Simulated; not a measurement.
## SiN2H8O: geometry relaxation (part 2 of 2)

Continued. System: SiN2H8O. Method: RKS PBE0-D4/6-31G*. The input holds or restrains some coordinates. It belongs to a series of runs on one base structure; here: pulled along the bonds that form and break, towards end B.

Geometry of the input (Å):
```
Si 0.0000  0.0000  0.0000
H  0.0000  0.0000  1.8100
N  1.7163  0.0000  -0.6061
H  2.2145  -0.9180  -0.7868
H  2.2175  0.9180  -0.7783
N  -0.8572  1.4851  -0.6061
H  -1.8773  1.4300  -0.8888
H  -0.3367  2.4058  -0.6766
H  -0.6877  -1.1914  -0.4862
O  -1.8790  0.0000  0.6243
H  -2.4241  -0.6297  0.0530
H  -0.9605  0.0000  1.7351
```

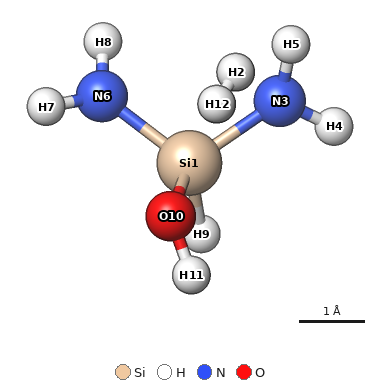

Fig. 1: The geometry at step 13 of the log (ball-and-stick view, seen at a tilt; atoms are numbered from 1 in the order of the input).

Trajectory as extended XYZ, continued:
```
12
Properties=species:S:1:pos:R:3:forces:R:3 step=3 energy=-13023.34066
Si   -0.1895    0.0294   -0.2969   -0.4630   0.4707  -0.3265
H    -0.0288   -0.0016    2.1502    2.9724   0.0450   0.9440
N     1.6547    0.0086   -0.5856   -1.8687   0.2050   0.4252
H     2.1844   -0.8709   -0.7690   -0.8377   1.2028   0.4090
H     2.1969    0.8755   -0.7643   -0.5546  -1.0653   0.3334
N    -0.8186    1.5415   -0.6648    1.1545   1.3529  -1.3999
H    -1.8296    1.4597   -0.8566    1.1871   0.8266   0.8178
H    -0.3388    2.4165   -0.7051    0.0705   0.6310  -0.7274
H    -0.6548   -1.2764   -0.5343    1.2412  -2.2682  -1.2385
O    -1.9030   -0.0001    0.3861    0.2225   0.1742   1.3734
H    -2.4480   -0.6801    0.0326   -0.5435  -1.5591  -0.1214
H    -0.6992   -0.0023    2.0012   -2.5809  -0.0156  -0.4892
12
Properties=species:S:1:pos:R:3:forces:R:3 step=5 energy=-13025.54876
Si   -0.3430    0.0086   -0.4054    0.7063   0.2496  -0.8446
H     0.0687    0.0015    2.2515    1.5939   0.0361   0.4362
N     1.4222    0.0263   -0.5140   -0.4731   0.1506   0.3365
H     1.9768   -0.8107   -0.6660   -0.4366   0.0157   0.1860
H     2.0104    0.8451   -0.6523   -0.3855  -0.0455   0.3379
N    -0.7266    1.6158   -0.8489   -0.7568  -0.3759  -0.2912
H    -1.7470    1.6811   -0.7433    0.9115   0.7701   0.0360
H    -0.2029    2.4714   -0.8674    0.1426   0.0541  -0.2865
H    -0.4382   -1.4202   -0.7912    0.1405  -0.3092  -0.6341
O    -1.8803   -0.0473    0.3231   -0.6030  -0.6955   0.5091
H    -2.3804   -0.8651    0.1511    0.5450   0.1621   0.2963
H    -0.6337   -0.0066    2.1563   -1.3849  -0.0123  -0.0815
12
Properties=species:S:1:pos:R:3:forces:R:3 step=6 energy=-13026.07306
Si   -0.3823   -0.0015   -0.4594   -0.0141   0.3066  -0.8874
H     0.1159    0.0129    2.1684    1.0922   0.0577   0.2752
N     1.3415    0.0359   -0.4542    0.3441   0.1688   0.3950
H     1.8924   -0.7987   -0.5962   -0.1666  -0.0954   0.0805
H     1.9363    0.8622   -0.4791   -0.3981  -0.1732   0.3084
N    -0.7249    1.6179   -0.9288   -1.2334  -0.1512   0.1394
H    -1.7111    1.8124   -0.6870    1.0420   0.3240  -0.2869
H    -0.1400    2.4392   -1.0118    0.0011  -0.3399  -0.1731
H    -0.4437   -1.4129   -0.9860   -0.1036   0.1772  -0.4559
O    -1.8554   -0.0983    0.3719   -0.0707  -0.3762   0.3106
H    -2.2994   -0.9536    0.2637    0.3343   0.1188   0.1326
H    -0.6035   -0.0157    2.1921   -0.8272  -0.0170   0.1617
12
Properties=species:S:1:pos:R:3:forces:R:3 step=7 energy=-13026.41463
Si   -0.4134    0.0010   -0.4996   -0.0593   0.0611  -0.8579
H     0.1588    0.0163    2.1120    1.0545   0.0475   0.1979
N     1.3018    0.0294   -0.3885    0.2523   0.1423   0.3633
H     1.8462   -0.8049   -0.5507   -0.0609  -0.0433   0.0478
H     1.8908    0.8565   -0.3181   -0.3506  -0.2578   0.2490
N    -0.7547    1.6122   -0.9740   -0.7777   0.2049   0.0809
H    -1.6973    1.8967   -0.6887    0.6493   0.0817  -0.2674
H    -0.1243    2.3938   -1.1122   -0.0607  -0.3946  -0.1351
H    -0.4819   -1.3615   -1.1703   -0.1522   0.4214  -0.2441
O    -1.8193   -0.1372    0.4205    0.1235  -0.2373   0.1767
H    -2.2287   -1.0071    0.3331    0.1383  -0.0324   0.0824
H    -0.5523    0.0045    2.2299   -0.7565   0.0066   0.3064
12
Properties=species:S:1:pos:R:3:forces:R:3 step=8 energy=-13026.67319
Si   -0.4364    0.0111   -0.5301   -0.2018  -0.1393  -0.6707
H     0.2017    0.0403    2.0696    1.1942   0.0735   0.0858
N     1.2687    0.0134   -0.3130    0.0039  -0.0119   0.1900
H     1.8109   -0.8139   -0.5182   -0.0238   0.0464   0.0538
H     1.8443    0.8344   -0.1637   -0.2021  -0.1894   0.2016
N    -0.7852    1.6131   -1.0111   -0.2051   0.1970  -0.0265
H    -1.6906    1.9612   -0.7169    0.1819   0.0671  -0.1278
H    -0.1168    2.3487   -1.2028   -0.0925  -0.2786  -0.0929
H    -0.5387   -1.2729   -1.3345   -0.0811   0.4127  -0.0922
O    -1.7756   -0.1874    0.4721    0.2486  -0.0891  -0.0432
H    -2.1682   -1.0625    0.3799    0.0580  -0.0886   0.0427
H    -0.4883    0.0143    2.2621   -0.8801   0.0001   0.4795
12
Properties=species:S:1:pos:R:3:forces:R:3 step=10 energy=-13026.89400
Si   -0.4743    0.0173   -0.5737   -0.2256  -0.2147  -0.4397
H     0.2680    0.1661    1.9946    1.2915   0.1052  -0.0676
N     1.2071   -0.0581   -0.2453    0.1580   0.3592   0.1406
H     1.7747   -0.8336   -0.5535   -0.0268   0.0238   0.0612
H     1.7436    0.6996    0.1723   -0.2043  -0.3868  -0.0846
N    -0.8184    1.6278   -1.0281   -0.0847   0.0340   0.1146
H    -1.6996    2.0388   -0.7531    0.0724   0.0240  -0.0612
H    -0.1160    2.3058   -1.2826   -0.0483  -0.0926  -0.0420
H    -0.6078   -1.1147   -1.5559   -0.0470   0.1679  -0.0004
O    -1.7035   -0.2950    0.5262    0.0838  -0.0789  -0.3235
H    -2.0577   -1.1873    0.4274    0.0348   0.0306   0.0088
H    -0.3903    0.1331    2.2653   -1.0039   0.0283   0.6937
12
Properties=species:S:1:pos:R:3:forces:R:3 step=11 energy=-13026.93982
Si   -0.4750    0.0004   -0.6007   -0.3795  -0.0231  -0.3713
H     0.2571    0.2296    1.9635    0.8339  -0.0023   0.0947
N     1.2019   -0.0924   -0.2636    0.3668   0.5380   0.3659
H     1.7752   -0.8568   -0.5848    0.0116  -0.0356   0.0445
H     1.7118    0.5873    0.3132   -0.3849  -0.5837  -0.4409
N    -0.8277    1.6282   -0.9854    0.0128   0.0244   0.1187
H    -1.6998    2.0538   -0.7075    0.0500  -0.0135  -0.0398
H    -0.1271    2.2895   -1.2852   -0.0616  -0.0669  -0.0055
H    -0.6531   -1.0349   -1.6794    0.0682   0.0906   0.1420
O    -1.6529   -0.3676    0.5360    0.0237  -0.1490  -0.4350
H    -1.9872   -1.2672    0.4335    0.0013   0.0384   0.0019
H    -0.3974    0.3298    2.2539   -0.5423   0.1827   0.5249
12
Properties=species:S:1:pos:R:3:forces:R:3 step=12 energy=-13026.95323
Si   -0.4773   -0.0025   -0.6042   -0.3514  -0.1218  -0.3619
H     0.2535    0.4274    1.9338    1.4214   0.1311  -0.0496
N     1.2001   -0.1223   -0.2980    0.0692   0.0500  -0.0474
H     1.7308   -0.9356   -0.5727    0.0127   0.0450   0.0490
H     1.6901    0.4919    0.3344    0.0947  -0.0876   0.0173
N    -0.8239    1.6398   -0.9010    0.0426  -0.0948   0.0972
H    -1.7088    2.0544   -0.6567    0.0087   0.0413  -0.0120
H    -0.1223    2.2924   -1.2080   -0.0278   0.0661  -0.0482
H    -0.6467   -0.9895   -1.7207   -0.0249   0.0201   0.0494
O    -1.6376   -0.4373    0.5247    0.0506  -0.0337  -0.3402
H    -1.9150   -1.3503    0.3998   -0.1044  -0.1059   0.0087
H    -0.4172    0.4314    2.1621   -1.1914   0.0901   0.6378
12
Properties=species:S:1:pos:R:3:forces:R:3 step=13 energy=-13027.00441 accepted=F
Si   -0.4679   -0.0097   -0.6068   -0.3402  -0.0971  -0.3244
H     0.2145    0.6173    1.9126    0.2234   0.1900   0.3348
N     1.2165   -0.1384   -0.3273    0.0687   0.0999   0.0373
H     1.7286   -0.9661   -0.5920   -0.0007  -0.0167   0.0023
H     1.7108    0.4293    0.3471   -0.0042  -0.0882  -0.0357
N    -0.8131    1.6421   -0.8515    0.1147  -0.0642   0.0675
H    -1.7021    2.0540   -0.6178    0.0052   0.0118  -0.0071
H    -0.1284    2.2923   -1.2031   -0.0630   0.0077  -0.0158
H    -0.6676   -0.9687   -1.7403    0.0350   0.0108  -0.0012
O    -1.6170   -0.4793    0.5197    0.0284  -0.1112  -0.2319
H    -1.9071   -1.3865    0.3686   -0.0471   0.0082  -0.0050
H    -0.4414    0.4134    2.1842   -0.0204   0.0491   0.1793
12
Properties=species:S:1:pos:R:3:forces:R:3 step=15 energy=-13026.98955
Si   -0.4645   -0.0162   -0.6010   -0.2647  -0.1275  -0.2929
H     0.2081    0.6056    1.9145    1.1290   0.3523  -0.0174
N     1.2221   -0.1432   -0.3278    0.0349   0.0980   0.0255
H     1.7374   -0.9607   -0.6157    0.0021  -0.0324   0.0098
H     1.7189    0.4145    0.3530   -0.0082  -0.0764  -0.0387
N    -0.8098    1.6377   -0.8283    0.0879  -0.0412   0.0505
H    -1.7030    2.0447   -0.6021    0.0006   0.0074  -0.0063
H    -0.1347    2.2897   -1.1949   -0.0537  -0.0060  -0.0157
H    -0.6644   -0.9719   -1.7404    0.0214   0.0454   0.0227
O    -1.6007   -0.4989    0.5331   -0.0225  -0.1711  -0.2853
H    -1.9324   -1.3855    0.3419   -0.0061   0.0667   0.0171
H    -0.4513    0.4840    2.1611   -0.9206  -0.1152   0.5307
12
Properties=species:S:1:pos:R:3:forces:R:3 step=16 energy=-13027.01811
Si   -0.4603   -0.0215   -0.5925   -0.1981  -0.1385  -0.3079
H     0.1848    0.7473    1.8912    0.5145   0.3758   0.1604
N     1.2283   -0.1559   -0.3309    0.0319   0.0618   0.0199
H     1.7317   -0.9797   -0.6237   -0.0084  -0.0209   0.0028
H     1.7261    0.3730    0.3717   -0.0247  -0.0675  -0.0338
N    -0.8014    1.6370   -0.7846    0.0775   0.0261   0.0393
H    -1.7031    2.0366   -0.5792    0.0042  -0.0044  -0.0036
H    -0.1472    2.2834   -1.1984   -0.0586  -0.0363   0.0050
H    -0.6648   -0.9478   -1.7547    0.0105   0.0232   0.0234
O    -1.5877   -0.5330    0.5384   -0.0366  -0.2073  -0.2719
H    -1.9488   -1.3991    0.3045    0.0375   0.1230   0.0464
H    -0.4318    0.4595    2.1519   -0.3497  -0.1348   0.3199
12
Properties=species:S:1:pos:R:3:forces:R:3 step=17 energy=-13027.00614
Si   -0.4361   -0.0010   -0.5956   -0.2185  -0.3336  -0.0506
H     0.0872    0.9191    1.8603    1.1517   0.8811  -0.1792
N     1.2516   -0.1904   -0.3675    0.2236   0.0769   0.1935
H     1.6818   -1.0490   -0.6806   -0.0100  -0.0098  -0.0524
H     1.7434    0.1874    0.4342   -0.1118   0.0029  -0.1127
N    -0.7706    1.6726   -0.6519   -0.0183   0.1346  -0.1252
H    -1.7209    2.0041   -0.5654    0.0245  -0.0386   0.0542
H    -0.2051    2.2950   -1.2131    0.0066  -0.0977   0.0548
H    -0.6542   -0.8471   -1.8042   -0.0691  -0.0261  -0.1536
O    -1.5154   -0.5967    0.5422    0.0707   0.3106  -0.1547
H    -1.8628   -1.4616    0.3205   -0.0775  -0.2557  -0.1292
H    -0.4731    0.5675    2.1146   -0.9718  -0.6446   0.6551
12
Properties=species:S:1:pos:R:3:forces:R:3 step=18 energy=-13026.99350 accepted=F
Si   -0.4117   -0.0134   -0.5831   -0.2600   0.1461  -0.2146
H    -0.0233    1.0443    1.8410    0.8323   1.2251  -0.2658
N     1.2791   -0.1949   -0.3249   -0.2490  -0.2457  -0.2746
H     1.6982   -1.0303   -0.7145    0.1271   0.0745   0.1631
H     1.7434    0.1269    0.5127   -0.0011  -0.0148  -0.0551
N    -0.7472    1.6689   -0.6671    0.0869  -0.1054  -0.0264
H    -1.6486    2.0246   -0.3800    0.0542  -0.0095  -0.1327
H    -0.2929    2.2334   -1.3762   -0.1161  -0.0313   0.2411
H    -0.6776   -0.8130   -1.8245    0.1782  -0.0241   0.0110
O    -1.5060   -0.6068    0.5384    0.0038  -0.1062  -0.1563
H    -1.8745   -1.4558    0.2643    0.0216   0.0656   0.0126
H    -0.4131    0.5157    2.1075   -0.6781  -0.9744   0.6977
12
Properties=species:S:1:pos:R:3:forces:R:3 step=20 energy=-13027.02997 accepted=F
Si   -0.4321   -0.0202   -0.5844   -0.1785  -0.0453  -0.2969
H    -0.0183    1.0168    1.8389    0.4885   0.8650  -0.0559
N     1.2579   -0.1900   -0.3366   -0.2679  -0.1762  -0.2946
H     1.7080   -1.0308   -0.6677    0.0753  -0.0025   0.0371
H     1.7407    0.2280    0.4383    0.1184   0.0901   0.2012
N    -0.7610    1.6547   -0.6859   -0.1185  -0.3615   0.2945
H    -1.6730    2.0192   -0.4677   -0.1006   0.0397  -0.0160
H    -0.2187    2.2550   -1.2724    0.2396   0.2925  -0.2187
H    -0.6726   -0.8596   -1.8043    0.0710  -0.0135   0.0235
O    -1.5367   -0.5839    0.5413   -0.0170  -0.1414  -0.1972
H    -1.9082   -1.4351    0.2783    0.0145   0.0503   0.0158
H    -0.3601    0.4458    2.1156   -0.3248  -0.5972   0.5072
12
Properties=species:S:1:pos:R:3:forces:R:3 step=21 energy=-13027.01538
Si   -0.4381   -0.0186   -0.5879   -0.1656  -0.1847  -0.2461
H     0.0248    0.9854    1.8410    1.0167   1.2916  -0.3119
N     1.2514   -0.1924   -0.3524   -0.0407  -0.0516  -0.0686
H     1.7028   -1.0408   -0.6629    0.0180   0.0079  -0.0046
H     1.7421    0.2360    0.4169    0.0209   0.0317   0.0754
N    -0.7656    1.6550   -0.6680    0.0157  -0.0885   0.0510
H    -1.6957    2.0083   -0.5149   -0.0826   0.0294   0.0217
H    -0.1941    2.2733   -1.2177    0.0864   0.0800  -0.0666
H    -0.6664   -0.8639   -1.8040   -0.0038  -0.0067  -0.0118
O    -1.5348   -0.5895    0.5425    0.0035  -0.0195  -0.1934
H    -1.9014   -1.4439    0.2917   -0.0155  -0.0475  -0.0227
H    -0.3992    0.4909    2.1093   -0.8530  -1.0422   0.7777
12
Properties=species:S:1:pos:R:3:forces:R:3 step=22 energy=-13027.02519
Si   -0.4380   -0.0229   -0.5896   -0.1483  -0.1685  -0.2228
H    -0.0085    1.0213    1.8311    0.8194   1.2175  -0.2636
N     1.2521   -0.1962   -0.3573   -0.0138  -0.0445  -0.0401
H     1.7061   -1.0406   -0.6751    0.0140   0.0092   0.0018
H     1.7377    0.2228    0.4218    0.0000   0.0125   0.0350
N    -0.7598    1.6527   -0.6602   -0.0045  -0.0319   0.0162
H    -1.6896    2.0087   -0.5036   -0.0308   0.0178   0.0082
H    -0.1860    2.2717   -1.2099    0.0346   0.0299  -0.0228
H    -0.6739   -0.8609   -1.8093    0.0022  -0.0040  -0.0088
O    -1.5267   -0.5983    0.5464   -0.0143  -0.0525  -0.2216
H    -1.8964   -1.4511    0.2916   -0.0052  -0.0186  -0.0101
H    -0.3912    0.4927    2.1075   -0.6532  -0.9669   0.7285
```

Summary:

- outcome: converged under the restraints of the input
- total energy: −13027.0252 eV
- mean-field energy: −13026.8396 eV
- largest force (length of the vector) at the end, held atoms and coordinates included: 1.491 eV/Å
- hardware: 1 thread of Arm Neoverse V1, 24 GiB of memory available, shared host
- wall time: 85 s
- peak memory: 0.15 GiB
